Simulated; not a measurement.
**Quasiparticle gap of MoTe2/MoTe2/MoTe2 (multilayer of trigonal-prismatic sheets)**

Aim: the quasiparticle gap of MoTe2/MoTe2/MoTe2 (multilayer of trigonal-prismatic sheets), starting from PBEsol.

Calculated with an electronic-structure code; PBEsol, then G0W0 on it, plane waves, PAW.

## 1. The starting structure

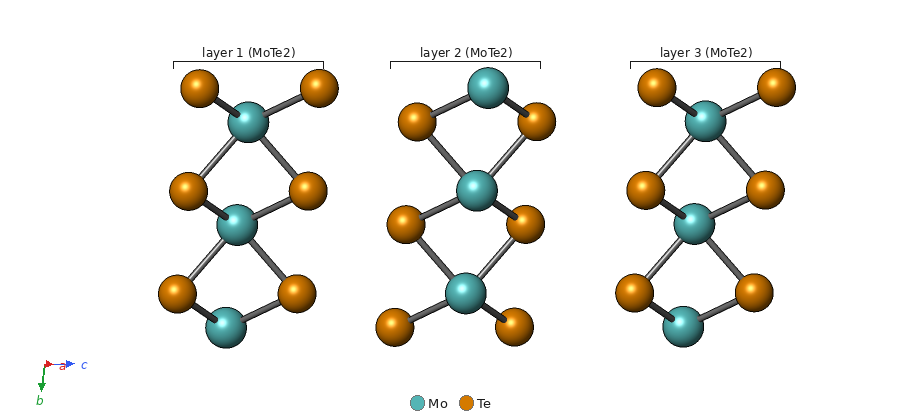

The cell as given, from the side, with the c axis across the page (molybdenum teal, tellurium orange). 1×3×1 cells are drawn.

The cell holds 9 atoms: 3 Mo and 6 Te. Its edges and angles: a = 3.550 Å, b = 3.550 Å, c = 62.100 Å, α = 90.0°, β = 90.0°, γ = 120.0°. Regions: layer 1 (MoTe2), 3 atoms (1 Mo and 2 Te); layer 2 (MoTe2), 3 atoms (1 Mo and 2 Te); layer 3 (MoTe2), 3 atoms (1 Mo and 2 Te). Vacuum lies along c.

The start is a generated structure, not a measured one. In the band run's own cell and settings the largest force is 0.12 eV/Å. Spin-orbit coupling is left out unless a step names it. The default PAW set here is soft_2. Its files were made with PBE. The Coulomb interaction is cut off across the vacuum.

## 2. Relaxation

The structure is relaxed first.

This step: DFT, PBEsol-D3(BJ), plane waves, PAW.

Contents of input.yaml:

```yaml
crystal:
  lattice:
    - [3.55, 0.0, 0.0]
    - [-1.775, 3.0743901834, 0.0]
    - [0.0, 0.0, 62.1]
  atoms:
    - { symbol: Mo, position: [0.3333333333, 0.6666666667, 0.3885668277] }
    - { symbol: Te, position: [0.6666666667, 0.3333333333, 0.4177133656] }
    - { symbol: Te, position: [0.6666666667, 0.3333333333, 0.3594202899] }
    - { symbol: Mo, position: [0.6666666667, 0.3333333333, 0.5] }
    - { symbol: Te, position: [0.3333333333, 0.6666666667, 0.5291465378] }
    - { symbol: Te, position: [0.3333333333, 0.6666666667, 0.4708534622] }
    - { symbol: Mo, position: [0.3333333333, 0.6666666667, 0.6114331723] }
    - { symbol: Te, position: [0.6666666667, 0.3333333333, 0.6405797101] }
    - { symbol: Te, position: [0.6666666667, 0.3333333333, 0.5822866344] }
  periodic: [true, true, false]
kpoints:
  mp_grid: { grid: [9, 9, 1] }
hamiltonian:
  xc: pbesol
  dispersion: d3bj
scf:
  occupations: { method: fermi_dirac, width: 0.02 }
relax:
  f_tol: 0.01
  max_steps: 100
  cell: {}
output:
  write_density: true
  write_potential: true
  elf: true
  volumetric_format: npy
```

Command:

```
> dft run input.yaml --threads 3 --pin off --max-ram 92160MiB --backend cuda --events-out ev --progress --plain --runs-dir out --devices 1 --max-vram 13GiB
```

Numbers of over 12 decimals in the logs are rounded to 6 here.

The log of the run:

```text
GPUs: using 1 of 1 available (devices: 1).
Engine: dft, x86_64-unknown-linux-gnu
Pseudopotentials: kind: paw
Pseudopotential: Mo, paw, valence charge 14, recommended cutoff 420 eV (normal), Mo.paw
Pseudopotential: Te, paw, valence charge 16, recommended cutoff 420 eV (normal), Te.paw
Functional definition: PBEsol
  exchange = pbesol_x
  correlation = pbesol_c
device memory: the entry about to start is reckoned to put 5.8 GiB on a device that reports 53.1 GiB free (of which the cap on the GPU budget leaves the run 13.0 GiB)
GPU FFT provider: cuFFT
GPU libraries: cuBLAS 13.8.2, cuFFT 12.4.0, cuSOLVER 12.3.4
Crystal: 9 atoms, lattice volume = 677.765 Å³
Basis set: ecut = 420 eV, 13053 PW (Γ), exchange–correlation on 48×48×864 points (8 copies of the dense FFT grid, shifted against one another)
Bands: 83, of which v1, the nominal top of the filled ones, is band 69 counted from 1 (68 counted from 0)
Symmetry: 12 space group operations
Space group: P-6m2 (ITA 187), of the structure as read, at distance tolerance 8.8e-5 Å
k-points: 12 of 81 (time reversal used)
Non-local potential: Mo, projectors of the file, l = 0: 3, l = 1: 2, l = 2: 2, l = 3: 1
Non-local potential: Te, projectors of the file, l = 0: 2, l = 1: 2, l = 2: 2, l = 3: 2
PAW form: soft (Blöchl's): semilocal exchange-correlation on the pseudo side does not see the compensation charge
PAW frozen core: Mo, regenerated for the run's functional, and the local potential with it (the file was generated under x = pbe(κ = 0.804, μ = 0.219515), c = pbe(β = 0.066725))
PAW frozen core: Te, regenerated for the run's functional, and the local potential with it (the file was generated under x = pbe(κ = 0.804, μ = 0.219515), c = pbe(β = 0.066725))
PAW one-centre angular grid: Mo, 590 points (default); XC on 64 Gauss nodes
PAW one-centre angular grid: Te, 590 points (default); XC on 64 Gauss nodes
Initial density: superposition of atomic densities (neutral atoms: chi_scale 0, normalization atom), corrected by the library's trained network
Initial wavefunctions: pseudopotential atomic-orbital guess
GPU buffer pool allocated for 248832 grid points (all kernels)
GPU transforms: local potential and band sums: pruned to the plane-wave sphere, on 24×24×432
Functional: x = pbesol(κ = 0.804, μ = 0.123457), c = pbesol(β = 0.046)
SCF iter   1: F=—  HF=-56107.955821 eV  |F-HF|=—  |Δ(HF+E_count)|=         —  Δρ=3.24e-3  dr2=1.30e-1  ethr=1.77e-3  ⟨swp⟩=14.7  Hψ=6168  notcnv=0  defer=2
preconditioner: auto → Resta (q_TF=auto, 2.093 Å⁻¹)  ε∞=3.2  [insulator: Δε(μ)=0.784 eV  Ē_g=7.087 eV  σ=0.020 eV  W_gap=1.00  n_scr=94 (ndim 8)  ℏωp=10.5 eV  f_vac=0.657  D(μ)=0.00/eV (n_scr^D=0)  ε∞_Penn≈3.2  vacuum switching on, ρ_ref=3.6e-3 e/Å³]
SCF iter   2: F=—  HF=-56107.967051 eV  |F-HF|=—  |Δ(HF+E_count)|=   1.12e-2  Δρ=2.33e-3  dr2=2.16e-1  ethr=9.39e-5  ⟨swp⟩=4.2  Hψ=2169  notcnv=0  defer=74
SCF iter   3: F=—  HF=-56107.953755 eV  |F-HF|=—  |Δ(HF+E_count)|=   1.33e-2  Δρ=1.23e-3  dr2=1.30e-2  ethr=9.39e-5  ⟨swp⟩=3.4  Hψ=1547  notcnv=0  defer=70
SCF iter   4: F=—  HF=-56107.957017 eV  |F-HF|=—  |Δ(HF+E_count)|=   3.26e-3  Δρ=7.43e-4  dr2=1.35e-2  ethr=9.44e-6  ⟨swp⟩=3.1  Hψ=1648  notcnv=0  defer=72
SCF iter   5: F=—  HF=-56107.955878 eV  |F-HF|=—  |Δ(HF+E_count)|=   1.14e-3  Δρ=1.56e-4  dr2=1.55e-4  ethr=9.44e-6  ⟨swp⟩=2.6  Hψ=1323  notcnv=0  defer=72
SCF iter   6: F=—  HF=-56107.955287 eV  |F-HF|=—  |Δ(HF+E_count)|=   5.91e-4  Δρ=7.49e-5  dr2=6.64e-5  ethr=1.12e-7  ⟨swp⟩=4.0  Hψ=2298  notcnv=0  defer=72
SCF iter   7: F=—  HF=-56107.956326 eV  |F-HF|=—  |Δ(HF+E_count)|=   1.04e-3  Δρ=3.54e-5  dr2=3.32e-5  ethr=4.81e-8  ⟨swp⟩=3.0  Hψ=1452  notcnv=0  defer=72
SCF iter   8: F=—  HF=-56107.956325 eV  |F-HF|=—  |Δ(HF+E_count)|=   1.10e-6  Δρ=2.36e-5  dr2=6.72e-6  ethr=2.41e-8  ⟨swp⟩=3.1  Hψ=1414  notcnv=0  defer=72
SCF iter   9: F=—  HF=-56107.956328 eV  |F-HF|=—  |Δ(HF+E_count)|=   2.80e-6  Δρ=6.37e-6  dr2=4.90e-7  ethr=4.87e-9  ⟨swp⟩=3.5  Hψ=1837  notcnv=0  defer=72
SCF iter  10: F=-56107.956328 eV  HF=-56107.956328 eV  |F-HF|=1.62e-8  |Δ(HF+E_count)|=   3.41e-7  Δρ=2.83e-6  dr2=8.10e-8  ethr=7.25e-11  ⟨swp⟩=13.1  Hψ=9472  notcnv=0
SCF 1 converged in 10 iterations: F = -56107.956328 eV  dr2 = 8.10e-8
  greatest PAW one-centre occupation: 0.999 electrons in one spin orbital (limit 2), on the Mo atom at site 3 (counted from 0), in its partial waves of l = 0
relax step   1: F+E_penalty+E_count = -56107.95632796 eV  Δ(F+E_penalty+E_count) = +0.000e0 eV  max|allowed force component| = 5.071e-1 eV/Å  Δτ_max = 0.0000 Å  P = -13.210 N/m  Ω = 677.765 Å³  fix = [c, alpha, beta]  reactions: c -0.000 N/m  (10 SCF iters, dr2 threshold 1.00e-7 eV, accepted)
[...]
relax step   2: F+E_penalty+E_count = -56108.11360988 eV  Δ(F+E_penalty+E_count) = -1.573e-1 eV  max|allowed force component| = 8.909e-1 eV/Å  Δτ_max = 0.1211 Å  P = +11.378 N/m  Ω = 613.319 Å³  energy of the carried Pulay correction = +4.139e-3 eV  fix = [c, alpha, beta]  reactions: c +0.000 N/m  (9 SCF iters, dr2 threshold 9.00e-7 eV, accepted)
[...]
relax step   3: F+E_penalty+E_count = -56108.29561355 eV  Δ(F+E_penalty+E_count) = -1.820e-1 eV  max|allowed force component| = 3.150e-1 eV/Å  Δτ_max = 0.1930 Å  P = -0.592 N/m  Ω = 632.164 Å³  energy of the carried Pulay correction = +2.886e-3 eV  fix = [c, alpha, beta]  reactions: c -0.000 N/m  (10 SCF iters, dr2 threshold 9.00e-7 eV, accepted)
[...]
relax step   4: F+E_penalty+E_count = -56108.31086521 eV  Δ(F+E_penalty+E_count) = -1.525e-2 eV  max|allowed force component| = 3.274e-2 eV/Å  Δτ_max = 0.0399 Å  P = +0.109 N/m  Ω = 635.767 Å³  energy of the carried Pulay correction = +2.651e-3 eV  fix = [c, alpha, beta]  reactions: c +0.000 N/m  (8 SCF iters, dr2 threshold 9.00e-7 eV, accepted)
[...]
relax step   5: F+E_penalty+E_count = -56108.31113263 eV  Δ(F+E_penalty+E_count) = -2.674e-4 eV  max|allowed force component| = 3.148e-3 eV/Å  Δτ_max = 0.0114 Å  P = +0.004 N/m  Ω = 635.479 Å³  energy of the carried Pulay correction = +2.670e-3 eV  fix = [c, alpha, beta]  reactions: c +0.000 N/m  (8 SCF iters, dr2 threshold 6.70e-8 eV, accepted)
[...]
relax step   6: F+E_penalty+E_count = -56108.30839271 eV  Δ(F+E_penalty+E_count) = +2.740e-3 eV  max|allowed force component| = 3.107e-3 eV/Å  Δτ_max = 0.0000 Å  P = +0.003 N/m  Ω = 635.479 Å³  fix = [c, alpha, beta]  reactions: c +0.000 N/m  stress off target by 3.24e-3 N/m on what of the cell is left free  SCF on the basis re-selected at this cell (its energy is not comparable with the rows above)  (10 SCF iters)
basis re-selected at this cell: Δ(F+E_penalty+E_count) = +2.740e-3 eV, ΔP = -0.001 N/m vs the last step (what re-selecting the basis moved, of the pressure what is left beyond the Pulay correction that the steps carried, after the strain that the cell walked since its last selection, with what the two solves' SCF thresholds leave and, on support functions, any second-order correction that the steps lacked; it is no m [...]
WARN: The output density's exchange-correlation potential varies sharply where the density is thin. Do not read a vacuum level from v_tot or v_xc, or from such a field of the output density. On a cell that repeats whose density bears no net charge and no dipole along the vacuum's axis use v_es (v_loc + v_h of the components); under efield.dipole_correction with no amplitude use v_es + v_field, which holds any externa [...]
SCF converged after 10 iterations
Free energy (F): -56108.308393 eV
Harris-Foulkes:  -56108.308393 eV  (|F-HF|=3.35e-10)
Internal energy: -56108.308393 eV  (E = F + TS)
E sigma→0 (E₀):  -56108.308393 eV
Fermi energy:    -4.267001 eV
--- Per-component energies (eV) ---
  E_band       = -4089.730731
  E_kinetic    = 2424.909889
  E_local      = -1522699.789643  (includes V_loc(G=0)·N_el)
  E_nonlocal   = -1408.321409
  E_hartree    = 760817.596275
  E_xc         = -1294.711107
  E_vxc        = -1320.124969  (∫ρ·V_xc dr)
  E_paw        = -36943.346223  (= ΣΔE_a)
  E_vpaw       = -2721.595939  (= ΣTr[D̂ρ^β])
  E_aug_tail   = -0.000962  (compensation charges beyond the density's cutoff)
  E_ewald      = 742996.932180
  E_disp       = -4.454180  (pairwise vdW)
  E_core_change = 2.876789  (= ΣΔE_core)
  E_smearing   = -0.000000  (= −TS)
  E_closure    = -0.000000  (closes the sum)
  Σ components = -56108.308393   (vs F -56108.308393, Δ=0.00e0)
--- Forces (eV/Å), atoms counted from 1 ---
  atom   1  Mo    -0.00000000     0.00000000    -0.00310738
  atom   2  Te    -0.00000000    -0.00000000    -0.00001739
  atom   3  Te     0.00000000    -0.00000000     0.00024811
  atom   4  Mo     0.00000000    -0.00000000    -0.00000000
  atom   5  Te     0.00000000     0.00000000     0.00001575
  atom   6  Te     0.00000000     0.00000000    -0.00001575
  atom   7  Mo    -0.00000000     0.00000000     0.00310738
  atom   8  Te     0.00000000    -0.00000000    -0.00024811
  atom   9  Te    -0.00000000    -0.00000000     0.00001739
  max |Σ_I F_I| component: 2.78e-17 eV/Å
--- 2D stress c σ (N/m, compression-positive) ---
        0.003241       0.000000      -0.000000
        0.000000       0.003241      -0.000000
       -0.000000      -0.000000       0.000000
  P = ½ c Tr σ = 0.0032 N/m
--- Band table (eV; the first three rows and the last of 12) ---
  k-point 0: bands = [... 65 lower, -5.6300, -5.6300, -4.5816, -4.5793, -1.6292, -1.6292, -1.5632, -1.5632, ... 10 higher]
  k-point 1: bands = [... 65 lower, -5.6035, -5.6013, -4.7776, -4.6219, -2.2117, -2.1970, -2.1207, -2.1184, ... 10 higher]
  k-point 2: bands = [... 65 lower, -5.8202, -5.7947, -5.5344, -5.4119, -3.2781, -3.1321, -2.9166, -2.6207, ... 10 higher]
  k-point 11: bands = [... 65 lower, -6.6090, -5.0974, -4.9498, -4.7826, -3.6881, -3.5549, -3.5524, -3.5398, ... 10 higher]
  the weakly bound empty levels are not read free of the cell's end (no_gap_told)
--- Relaxed structure (5 steps of the walk, 5 accepted, 1 SCFs on fresh bases) ---
  F+E_penalty+E_count = -56108.30839271 eV   max|allowed force component| = 3.107e-3 eV/Å   (the final SCF, on the basis selected at the relaxed cell)
  cell:  # Å, volume = 635.4793 Å³
    - [3.437475, -6.246378073112551e-18, 0]
    - [-1.718738, 2.976941, 0]
    - [0, 0, 62.1]
  atoms:
    - { symbol: Mo, position: [0.333333, 0.666667, 0.392668] }
    - { symbol: Te, position: [0.666667, 0.333333, 0.421952] }
    - { symbol: Te, position: [0.666667, 0.333333, 0.363444] }
    - { symbol: Mo, position: [0.666667, 0.333333, 0.500000] }
    - { symbol: Te, position: [0.333333, 0.666667, 0.529215] }
    - { symbol: Te, position: [0.333333, 0.666667, 0.470785] }
    - { symbol: Mo, position: [0.333333, 0.666667, 0.607332] }
    - { symbol: Te, position: [0.666667, 0.333333, 0.636556] }
    - { symbol: Te, position: [0.666667, 0.333333, 0.578048] }
```

Wall time 25 s (1 × NVIDIA H100 80GB HBM3 (shared by 6 runs) with 3 threads of AMD EPYC 7R13 (Zen 3), shared host); peak memory 1.1 GiB; 32 s of CPU time.

Relaxation path:

| step | energy less that of the first step (eV) | largest force component (eV/Å) | volume (Å³) |
| --- | --- | --- | --- |
| 1 | 0.0000 | 0.5071 | 677.76 |
| 2 | -0.1573 | 0.8909 | 613.32 |
| 3 | -0.3393 | 0.3150 | 632.16 |
| 4 | -0.3545 | 0.0327 | 635.77 |
| 5 | -0.3548 | 0.0031 | 635.48 |
| 6* | -0.3521 | 0.0031 | 635.48 |

Relaxation steps marked * repeat the geometry before them on a plane-wave basis chosen anew for their cell, so energy and pressure can jump there.

Forces are held to the 12 operations that the run works with; a distortion that breaks them can't arise in this run.

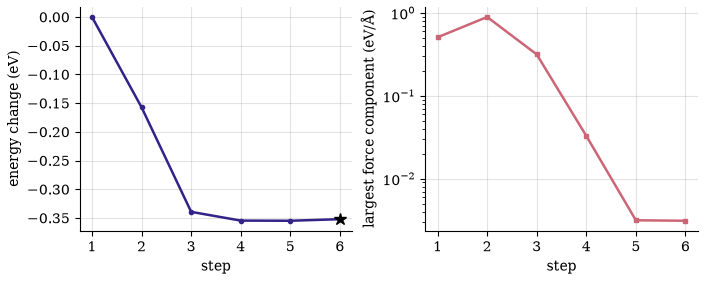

Energy and largest force along the relaxation. Stars mark steps on a basis chosen anew.

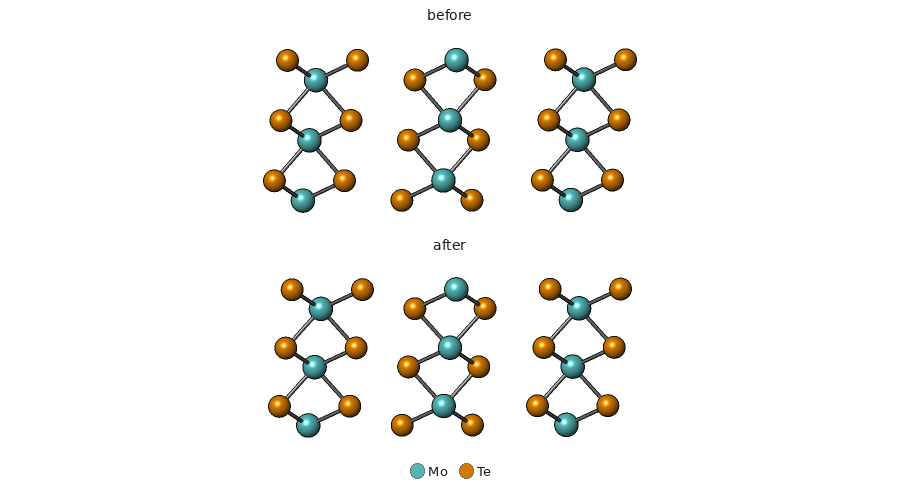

Before and after, at one scale.

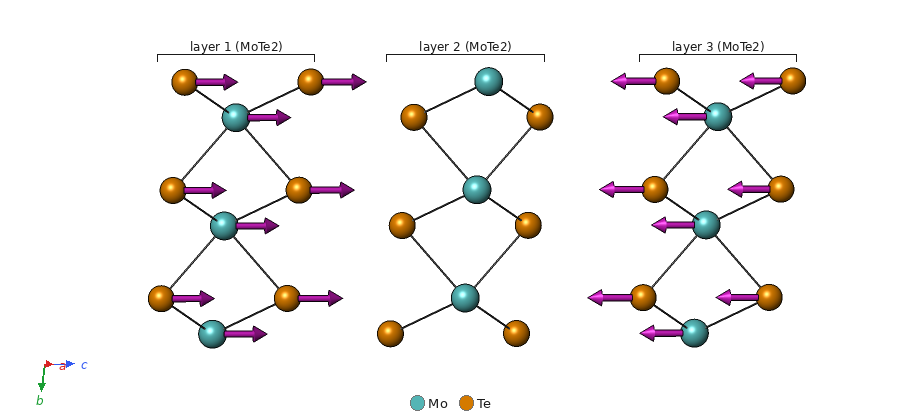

Displacements in the relaxation, exaggerated, measured against the changing cell; the longest in the cell stands for 0.26 Å. 1×3×1 cells are drawn.

| cell as run | before | after | change |
| --- | --- | --- | --- |
| a (Å) | 3.550 | 3.437 | -3.2 % |
| b (Å) | 3.550 | 3.437 | -3.2 % |

The atoms that moved most (Å, along periodic axes as changes of fractional coordinates times the final cell, across vacuum about the mean position):

| atom | dx | dy | dz | length |
| --- | --- | --- | --- | --- |
| Te2 | 0.000 | 0.000 | 0.263 | 0.263 |
| Te9 | 0.000 | 0.000 | -0.263 | 0.263 |
| Mo7 | 0.000 | 0.000 | -0.255 | 0.255 |
| Mo1 | 0.000 | 0.000 | 0.255 | 0.255 |
| Te3 | 0.000 | 0.000 | 0.250 | 0.250 |
| Te8 | 0.000 | 0.000 | -0.250 | 0.250 |

The relaxed structure:

```cif
data_structure
_symmetry_space_group_name_H-M 'P 1'
_symmetry_Int_Tables_number 1
_cell_length_a 3.4375
_cell_length_b 3.4375
_cell_length_c 62.1000
_cell_angle_alpha 90.000
_cell_angle_beta 90.000
_cell_angle_gamma 120.000
_cell_volume 635.48
loop_
_atom_site_label
_atom_site_type_symbol
_atom_site_fract_x
_atom_site_fract_y
_atom_site_fract_z
_atom_site_occupancy
Mo1 Mo 0.33333 0.66667 0.39267 1
Te2 Te 0.66667 0.33333 0.42195 1
Te3 Te 0.66667 0.33333 0.36344 1
Mo4 Mo 0.66667 0.33333 0.50000 1
Te5 Te 0.33333 0.66667 0.52922 1
Te6 Te 0.33333 0.66667 0.47078 1
Mo7 Mo 0.33333 0.66667 0.60733 1
Te8 Te 0.66667 0.33333 0.63656 1
Te9 Te 0.66667 0.33333 0.57805 1
```

The program's warnings for this run: band table not solved further; xc potential rough in thin density.

(Continued in part 2 of 3.)

[Paths, hosts, dates, memory and timing lines, banners, echoed tables and standing remarks are left out of the program output.]

[Logs are printed without paths, hosts, clocks, repeated set-up lines and the standing remarks that a program may print on its own settings, such as how far it seeks lower states.]

[Runs of the session that timed out or met a known fault of the program may be left out.]

[Cells called generated may have been cut or substituted from an entry of the Crystallography Open Database or the Materials Project.]

[Hosts, paths, dates, database ids (printed as entryN), source tags and the programs' standing remarks are cut or masked in the printed files.]
